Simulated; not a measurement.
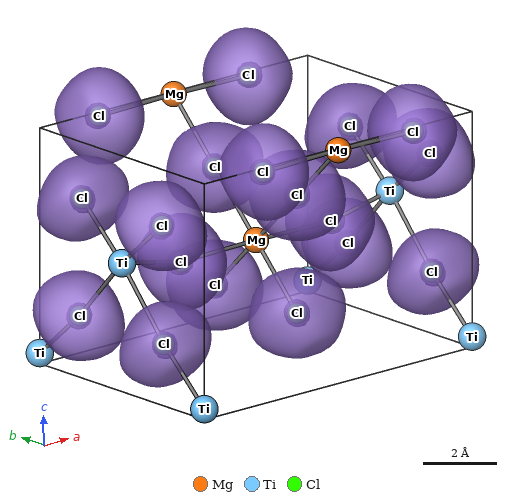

*MgTiCl6. Isosurface of the electron localisation function at 0.65 (purple), seen at an oblique angle. Core shells and regions of very low density are left out. Sticks mark near contacts.*

Space group Amm2 (the run itself found Cm); a cell that goes back to a database of computed crystals (as listed there, or changed since), not necessarily the ambient phase; started from the MoWO6-8 prototype, which need not be the ambient phase; computed without spin polarisation.

All numbers below come from DFT, PBEsol, plane waves, PAW.

Q: Describe the localisation domains.

A: The surface consists of twelve regions wrapped around Cl (the valence shell of each), counted in one cell of 16 atoms. Regions shared between cells count once.

Values along some short contacts:
Ti–Cl (2.23 Å): the ELF peaks at about 0.80 in the valence shell of Cl, 0.8 Å from its nucleus, and is about 0.40 at the midpoint. Mg–Cl (2.42 Å): the ELF peaks at about 0.85 in the valence shell of Cl, 0.8 Å from its nucleus, and falls to about 0.05 next to Mg: a closed-shell, largely ionic contact.

Cost: the PBEsol relaxation behind this (8 atoms in its input) needed 2.2 min of wall time on 4 threads of Intel Xeon at 2.5 GHz (Skylake/Cascade Lake), with a peak memory of 0.64 GiB. The host was shared with other jobs. The program was a development build.
